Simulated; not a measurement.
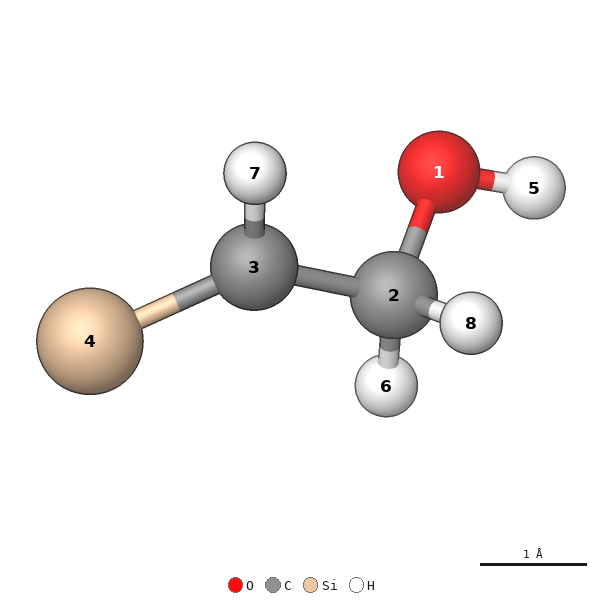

Atoms carry their numbers in the input. The computed structure is the end point of a PBE0-D4/def2-TZVP optimisation. No frequency run is at hand to confirm it as a minimum.

Give the bond lengths.

| bond | length (Å) |
| --- | --- |
| O1–C2 | 1.419 |
| O1–H5 | 0.961 |
| C2–C3 | 1.489 |
| C2–H6 | 1.099 |
| C2–H8 | 1.101 |
| C3–Si4 | 1.705 |
| C3–H7 | 1.102 |

Cost: the PBE-D4/def2-TZVPP run behind this (8 atoms in its input) needed 2.9 s of wall time on 2 threads of Arm Neoverse V1. The host was shared, and the program was a development build.
